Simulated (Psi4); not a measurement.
# Energy and gradient calculation of GaHOF

GaHOF, multiplicity 2, SMILES [OH][Ga][F], computed with r2SCAN/cc-pVTZ, UKS (Psi4 1.11).

The geometry comes from this level: PBE0-D4/def2-TZVP.

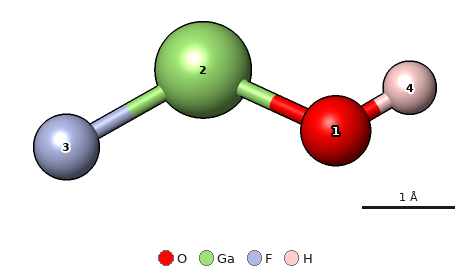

Figure 1. The structure as given in the input (ball-and-stick view, seen at an oblique angle; atoms are numbered from 1 in the order of the input). Sticks mark near contacts. Bond lengths as drawn: F–Ga 1.76 Å, Ga–O 1.80 Å and H–O 0.96 Å.

**The input (calc.in)**
```
memory 1.6 GB

molecule {
  0 2
  O     -0.928500     0.061200    -0.333300
  Ga     0.802400     0.214300     0.117400
  F      1.450100    -1.148000     1.023000
  H     -1.268400     0.812300    -0.827400
  symmetry c1
}

set {
  basis cc-pVTZ
  reference uks
  scf_type df
  guess sapgau
}

e_tot, wfn = gradient("r2scan", return_wfn=True)
print_variables()
```

Run as:
```bash
psi4 -i calc.in -o calc.out -n 1
```

**The program's output**
```
Psi4 1.11 release

gradient() will perform analytic gradient computation.

   => Loading Basis Set <=

    Name: CC-PVTZ
    Role: ORBITAL
    Keyword: BASIS

         ---------------------------------------------------------
                                   SCF
                              UKS Reference
                        1 Threads,   1525 MiB Core
         ---------------------------------------------------------

  ==> Geometry <==

    Molecular point group: c1
    Full point group: C1

    Geometry (in Angstrom), charge = 0, multiplicity = 2:

       Center              X                  Y                   Z               Mass
    ------------   -----------------  -----------------  -----------------  -----------------
         O           -1.564428231162     0.111157451881    -0.536892088272    15.994914619570
         GA           0.166471768838     0.264257451881    -0.086192088272    68.925573500000
         F            0.814171768838    -1.098042548119     0.819407911728    18.998403162730
         H           -1.904328231162     0.862257451881    -1.030992088272     1.007825032230

  Running in c1 symmetry.

  Rotational constants: A =      0.79297  B =      0.20150  C =      0.16067 [cm^-1]
  Rotational constants: A =  23772.68561  B =   6040.67142  C =   4816.73307 [MHz]
  Nuclear repulsion =  182.368867515434545

  Charge       = 0
  Multiplicity = 2
  Electrons    = 49
  Nalpha       = 25
  Nbeta        = 24

  ==> Algorithm <==

  SCF Algorithm Type is DF.
  DIIS enabled.
  MOM disabled.
  Fractional occupation disabled.
  Guess Type is SAPGAU.
  Energy threshold   = 1.00e-08
  Density threshold  = 1.00e-08
  Integral threshold = 1.00e-12

  ==> Primary Basis <==

  Basis Set: CC-PVTZ
    Blend: CC-PVTZ
    Number of shells: 41
    Number of basis functions: 117
    Number of Cartesian functions: 134
    Spherical Harmonics?: true
    Max angular momentum: 3

  ==> DFT Potential <==

   => LibXC <=

    Version 7.1.2

   => Composite Functional: R2SCAN <=

    r2SCAN Meta-GGA XC Functional  (0.1021/acs.jpclett.0c02405)

    Deriv               =              1
    GGA                 =           TRUE
    Meta                =           TRUE

    Exchange Hybrid     =          FALSE
    MP2 Hybrid          =          FALSE

   => Exchange Functionals <=

    1.0000   XC_MGGA_X_R2SCAN

   => Correlation Functionals <=

    1.0000   XC_MGGA_C_R2SCAN

   => LibXC Density Thresholds  <==

    XC_MGGA_C_R2SCAN:  1.00E-15
    XC_MGGA_X_R2SCAN:  1.00E-11

   => Molecular Quadrature <=

    Radial Scheme          =       TREUTLER
    Pruning Scheme         =           NONE
    Nuclear Scheme         =       TREUTLER

    Blocking Scheme        =         OCTREE
    BS radius alpha        =              1
    Pruning alpha          =              1
    Radial Points          =             75
    Spherical Points       =            302
    Total Points           =          87523
    Total Blocks           =            706
    Max Points             =            256
    Max Functions          =            117
    Weights Tolerance      =       1.00E-15

   => Loading Basis Set <=

    Name: (CC-PVTZ AUX)
    Role: JKFIT
    Keyword: DF_BASIS_SCF

   => Loading Basis Set <=

    Name: SAP_HELFEM_LARGE
    Role: ORBITAL
    Keyword: SAPGAU_BASIS

  ==> Integral Setup <==

  DFHelper Memory: AOs need 0.043 GiB; user supplied 0.536 GiB.
  SCF_SUBTYPE=INCORE selected. In-core MEM_DF algorithm will be used.
  Using in-core AOs.

  ==> MemDFJK: Density-Fitted J/K Matrices <==

    J tasked:                   Yes
    K tasked:                    No
    wK tasked:                   No
    Memory [MiB]:               548
    Algorithm:                 Core
    Schwarz Cutoff:           1E-12
    Mask sparsity (%):       3.2581
    Fitting Condition:        1E-10

   => Auxiliary Basis Set <=

  Basis Set: (CC-PVTZ AUX)
    Blend: CC-PVTZ-JKFIT
    Number of shells: 111
    Number of basis functions: 395
    Number of Cartesian functions: 496
    Spherical Harmonics?: true
    Max angular momentum: 4

  Cached 100.0% of DFT collocation blocks in 0.582 [GiB].

  Minimum eigenvalue in the overlap matrix is 2.1590473136E-03.
  Reciprocal condition number of the overlap matrix is 4.3819231007E-04.
    Using symmetric orthogonalization.

  ==> Pre-Iterations <==

   -------------------------------------------------------
    Irrep   Nso     Nmo     Nalpha   Nbeta   Ndocc  Nsocc
   -------------------------------------------------------
     A        117     117      25      24      24       1
   -------------------------------------------------------
    Total     117     117      25      24      24       1
   -------------------------------------------------------

  ==> Iterations <==

                           Total Energy        Delta E     RMS |[F,P]|

   @DF-UKS iter   1: -2100.07022797111995   -2.10007e+03   1.03045e-02 DIIS/ADIIS
   @DF-UKS iter   2: -2095.76873663814240    4.30149e+00   2.28351e-02 DIIS/ADIIS
   @DF-UKS iter   3: -2100.46210692401110   -4.69337e+00   4.50553e-03 DIIS/ADIIS
   @DF-UKS iter   4: -2100.49317280151899   -3.10659e-02   4.54907e-03 DIIS/ADIIS
   @DF-UKS iter   5: -2100.58047176270293   -8.72990e-02   6.78087e-04 DIIS/ADIIS
   @DF-UKS iter   6: -2100.58293065068074   -2.45889e-03   2.50443e-04 DIIS/ADIIS
   @DF-UKS iter   7: -2100.58326058283410   -3.29932e-04   6.75975e-05 DIIS
   @DF-UKS iter   8: -2100.58328058262668   -1.99998e-05   1.92583e-05 DIIS
   @DF-UKS iter   9: -2100.58328251861940   -1.93599e-06   4.14389e-06 DIIS
   @DF-UKS iter  10: -2100.58328269024105   -1.71622e-07   1.27053e-06 DIIS
   @DF-UKS iter  11: -2100.58328270971697   -1.94759e-08   4.68625e-07 DIIS
   @DF-UKS iter  12: -2100.58328271176288   -2.04591e-09   7.79391e-08 DIIS
   @DF-UKS iter  13: -2100.58328271182108   -5.82077e-11   1.97187e-08 DIIS
   @DF-UKS iter  14: -2100.58328271182245   -1.36424e-12   4.44145e-09 DIIS
  Energy and wave function converged.

  ==> Post-Iterations <==

   Electrons on quadrature grid:
      Nalpha   =   25.0000194957 ; deviation = 1.950e-05
      Nbeta    =   24.0000189637 ; deviation = 1.896e-05
      Ntotal   =   49.0000384594 ; deviation = 3.846e-05

   @Spin Contamination Metric:   4.184763893E-03
   @S^2 Expected:                7.500000000E-01
   @S^2 Observed:                7.541847639E-01
   @S   Expected:                5.000000000E-01
   @S   Observed:                5.000000000E-01

    Orbital Energies [Eh]
    ---------------------

    Alpha Occupied:

       1A   -372.014672     2A    -45.764091     3A    -40.488200
       4A    -40.486047     5A    -40.484272     6A    -24.446158
       7A    -18.972759     8A     -5.471468     9A     -3.740592
      10A     -3.734212    11A     -3.729717    12A     -1.092647
      13A     -0.966398    14A     -0.784645    15A     -0.784469
      16A     -0.781460    17A     -0.775853    18A     -0.774577
      19A     -0.477854    20A     -0.405538    21A     -0.353193
      22A     -0.347696    23A     -0.342688    24A     -0.299796
      25A     -0.227262

    Alpha Virtual:

      26A     -0.068786    27A      0.011709    28A      0.019731
      29A      0.087502    30A      0.123421    31A      0.192876
      32A      0.211449    33A      0.214693    34A      0.238742
      35A      0.244934    36A      0.248590    37A      0.329587
      38A      0.361464    39A      0.438493    40A      0.636333
      41A      0.648415    42A      0.652244    43A      0.742180
      44A      0.755536    45A      0.795863    46A      0.846691
      47A      0.846714    48A      0.862609    49A      0.890887
      50A      0.914891    51A      0.947814    52A      0.964456
      53A      0.970340    54A      0.990863    55A      1.016328
      56A      1.029029    57A      1.046690    58A      1.143490
      59A      1.199712    60A      1.305111    61A      1.392135
      62A      1.480122    63A      1.674130    64A      1.774146
      65A      1.854281    66A      1.946425    67A      1.982684
      68A      2.033595    69A      2.067463    70A      2.098409
      71A      2.193957    72A      2.247969    73A      2.387173
      74A      2.392579    75A      2.447621    76A      2.685684
      77A      2.812679    78A      3.354685    79A      3.382244
      80A      3.504773    81A      3.795814    82A      3.836775
      83A      3.864838    84A      4.060602    85A      4.253686
      86A      4.332063    87A      4.587577    88A      4.698145
      89A      4.736774    90A      4.908061    91A      5.003766
      92A      5.240030    93A      5.243989    94A      5.521109
      95A      5.535893    96A      6.454055    97A      6.525618
      98A      6.553593    99A      6.605475   100A      6.815174
     101A      6.816210   102A      7.004080   103A      7.004764
     104A      7.006642   105A      7.008518   106A      7.014113
     107A      7.016314   108A      7.022922   109A      7.086258
     110A      7.279224   111A      8.387351   112A      8.399521
     113A      8.590624   114A      8.622369   115A      8.680292
     116A     11.002449   117A     11.161845

    Beta Occupied:

       1A   -372.013663     2A    -45.764219     3A    -40.488294
       4A    -40.485641     5A    -40.483489     6A    -24.442045
       7A    -18.966460     8A     -5.470445     9A     -3.738983
      10A     -3.732476    11A     -3.729301    12A     -1.084927
      13A     -0.954076    14A     -0.780220    15A     -0.780096
      16A     -0.779114    17A     -0.772363    18A     -0.770438
      19A     -0.469606    20A     -0.388933    21A     -0.344528
      22A     -0.338284    23A     -0.329352    24A     -0.295472

    Beta Virtual:

      25A     -0.154811    26A     -0.032175    27A      0.027839
      28A      0.036529    29A      0.093694    30A      0.128840
      31A      0.190937    32A      0.223672    33A      0.228094
      34A      0.248811    35A      0.249776    36A      0.255245
      37A      0.333921    38A      0.364002    39A      0.444706
      40A      0.648181    41A      0.654057    42A      0.655080
      43A      0.748329    44A      0.758811    45A      0.804929
      46A      0.854031    47A      0.861635    48A      0.869890
      49A      0.899192    50A      0.922543    51A      0.949961
      52A      0.973078    53A      0.976088    54A      0.995764
      55A      1.016413    56A      1.035620    57A      1.058166
      58A      1.145486    59A      1.204344    60A      1.308810
      61A      1.399226    62A      1.481860    63A      1.671725
      64A      1.781823    65A      1.855854    66A      1.961465
      67A      1.987465    68A      2.039675    69A      2.072870
      70A      2.103062    71A      2.197498    72A      2.250503
      73A      2.389541    74A      2.395660    75A      2.456765
      76A      2.687379    77A      2.819146    78A      3.357615
      79A      3.385904    80A      3.506056    81A      3.808107
      82A      3.838061    83A      3.869181    84A      4.073151
      85A      4.255797    86A      4.351333    87A      4.595669
      88A      4.701998    89A      4.745459    90A      4.926324
      91A      5.019097    92A      5.266818    93A      5.270919
      94A      5.538704    95A      5.553855    96A      6.463707
      97A      6.550831    98A      6.576015    99A      6.632432
     100A      6.818937   101A      6.836174   102A      7.006829
     103A      7.009227   104A      7.017693   105A      7.018781
     106A      7.028286   107A      7.030017   108A      7.039692
     109A      7.100640   110A      7.292186   111A      8.392495
     112A      8.404369   113A      8.605359   114A      8.640503
     115A      8.704265   116A     11.008243   117A     11.172221

    Final Occupation by Irrep:
              A
    DOCC [    24 ]
    SOCC [     1 ]
    NA   [    25 ]
    NB   [    24 ]

  @DF-UKS Final Energy: -2100.58328271182245

   => Energetics <=

    Nuclear Repulsion Energy =            182.3688675154345447
    One-Electron Energy =               -3291.8033192142897860
    Two-Electron Energy =                1103.3188135906334537
    DFT Exchange-Correlation Energy =     -94.4676446036005757
    Empirical Dispersion Energy =           0.0000000000000000
    VV10 Nonlocal Energy =                  0.0000000000000000
    Total Energy =                      -2100.5832827118224486

  UHF NO Occupations:
  HONO-2 :   23  A 1.9995675
  HONO-1 :   24  A 1.9987656
  HONO-0 :   25  A 1.0000000
  LUNO+0 :   26  A 0.0012344
  LUNO+1 :   27  A 0.0004325
  LUNO+2 :   28  A 0.0001756
  LUNO+3 :   29  A 0.0001118

Computation Completed

Properties will be evaluated at   0.000000,   0.000000,   0.000000 [a0]

Properties computed using the SCF density matrix

 Multipole Moments:

 ------------------------------------------------------------------------------------
     Multipole            Electronic (a.u.)      Nuclear  (a.u.)        Total (a.u.)
 ------------------------------------------------------------------------------------

 L = 1.  Multiply by 2.5417464519 to convert [e a0] to [Debye]
 Dipole X            :          3.5594704           -3.6501635           -0.0906930
 Dipole Y            :          0.9836544            0.1154909            1.0991453
 Dipole Z            :          0.5796656           -1.1780786           -0.5984129
 Magnitude           :                                                    1.2547684

 ------------------------------------------------------------------------------------

	total time  =         20 seconds =       0.33 minutes

         ------------------------------------------------------------
                                   SCF GRAD
         ------------------------------------------------------------

  ==> Geometry <==

    Molecular point group: c1
    Full point group: C1

    Geometry (in Angstrom), charge = 0, multiplicity = 2:

       Center              X                  Y                   Z               Mass
    ------------   -----------------  -----------------  -----------------  -----------------
         O           -1.564428231162     0.111157451881    -0.536892088272    15.994914619570
         GA           0.166471768838     0.264257451881    -0.086192088272    68.925573500000
         F            0.814171768838    -1.098042548119     0.819407911728    18.998403162730
         H           -1.904328231162     0.862257451881    -1.030992088272     1.007825032230

  Nuclear repulsion =  182.368867515434545

  ==> Basis Set <==

  Basis Set: CC-PVTZ
    Blend: CC-PVTZ
    Number of shells: 41
    Number of basis functions: 117
    Number of Cartesian functions: 134
    Spherical Harmonics?: true
    Max angular momentum: 3

  ==> DFJKGrad: Density-Fitted SCF Gradients <==

    Gradient:                    1
    J tasked:                  Yes
    K tasked:                   No
    wK tasked:                  No
    Integrals threads:           1
    Memory [MiB]:             1144
    Schwarz Cutoff:          1E-12
    Fitting Condition:       1E-10

   => Auxiliary Basis Set <=

  Basis Set: (CC-PVTZ AUX)
    Blend: CC-PVTZ-JKFIT
    Number of shells: 111
    Number of basis functions: 395
    Number of Cartesian functions: 496
    Spherical Harmonics?: true
    Max angular momentum: 4

  ==> DFT Potential <==

   => LibXC <=

    Version 7.1.2

   => Composite Functional: R2SCAN <=

    r2SCAN Meta-GGA XC Functional  (0.1021/acs.jpclett.0c02405)

    Deriv               =              1
    GGA                 =           TRUE
    Meta                =           TRUE

    Exchange Hybrid     =          FALSE
    MP2 Hybrid          =          FALSE

   => Exchange Functionals <=

    1.0000   XC_MGGA_X_R2SCAN

   => Correlation Functionals <=

    1.0000   XC_MGGA_C_R2SCAN

   => LibXC Density Thresholds  <==

    XC_MGGA_C_R2SCAN:  1.00E-15
    XC_MGGA_X_R2SCAN:  1.00E-11

   => Molecular Quadrature <=

    Radial Scheme          =       TREUTLER
    Pruning Scheme         =           NONE
    Nuclear Scheme         =       TREUTLER

    Blocking Scheme        =         OCTREE
    BS radius alpha        =              1
    Pruning alpha          =              1
    Radial Points          =             75
    Spherical Points       =            302
    Total Points           =          87523
    Total Blocks           =            706
    Max Points             =            256
    Max Functions          =            117
    Weights Tolerance      =       1.00E-15

  -Total Gradient:
     Atom            X                  Y                   Z
    ------   -----------------  -----------------  -----------------
       1       -0.001143095217     0.001540928760    -0.001149622916
       2       -0.000838255370    -0.001195466761     0.000364133855
       3        0.001418557937     0.000293177135     0.000281986369
       4        0.000220138877    -0.001408737498     0.000798356718

	total time  =          4 seconds =       0.07 minutes

  Variable Map:
  ----------------------------------------------------------------------------
  "CURRENT ENERGY"              =>   -2100.583282711822
  "CURRENT REFERENCE ENERGY"    =>   -2100.583282711822
  "DD SOLVATION ENERGY"         =>       0.000000000000
  "DFT FUNCTIONAL TOTAL ENERGY" =>   -2100.583282711822
  "DFT TOTAL ENERGY"            =>   -2100.583282711822
  "DFT VV10 ENERGY"             =>       0.000000000000
  "DFT XC ENERGY"               =>     -94.467644603601
  "GRID ELECTRONS ALPHA"        =>      25.000019495714
  "GRID ELECTRONS BETA"         =>      24.000018963708
  "GRID ELECTRONS TOTAL"        =>      49.000038459422
  "NUCLEAR REPULSION ENERGY"    =>     182.368867515435
  "ONE-ELECTRON ENERGY"         =>   -3291.803319214290
  "PCM POLARIZATION ENERGY"     =>       0.000000000000
  "PE ENERGY"                   =>       0.000000000000
  "SCF ITERATION ENERGY"        =>   -2100.583282711822
  "SCF ITERATIONS"              =>      14.000000000000
  "SCF TOTAL ENERGY"            =>   -2100.583282711822
  "TWO-ELECTRON ENERGY"         =>    1103.318813590633
  "XC GRID RADIAL POINTS"       =>      75.000000000000
  "XC GRID SPHERICAL POINTS"    =>     302.000000000000
  "XC GRID TOTAL POINTS"        =>   87523.000000000000

  Array Variable Map:
  ----------------------------------------------------------------------------
  "CURRENT DIPOLE"              =>      -0.090693046871 ... -0.598412935877 1 by 3
  "CURRENT GRADIENT"            =>      -0.001143095217 ... 0.000798356718 4 by 3
  "DFT TOTAL GRADIENT"          =>      -0.001143095217 ... 0.000798356718 4 by 3
  "SCF DIPOLE"                  =>      -0.090693046871 ... -0.598412935877 1 by 3
  "SCF TOTAL ENERGIES"          =>   -2100.070227971120 ... -2100.583282711822 1 by 14
  "SCF TOTAL GRADIENT"          =>      -0.001143095217 ... 0.000798356718 4 by 3

    Psi4 run time: 0:00:24.32
```

**Results in brief**

| quantity | value |
| --- | --- |
| outcome | converged |
| total energy | −2100.583283 hartree |
| basis functions | 117 |
| largest force | 0.115 eV/Å |
| ⟨S²⟩ | 0.754 |
| dipole moment | 3.19 D |
| hardware | 1 thread of AMD EPYC (Zen 3), 24 GiB of memory available, shared host |
| wall time | 26 s |
| peak memory | 1 GiB |
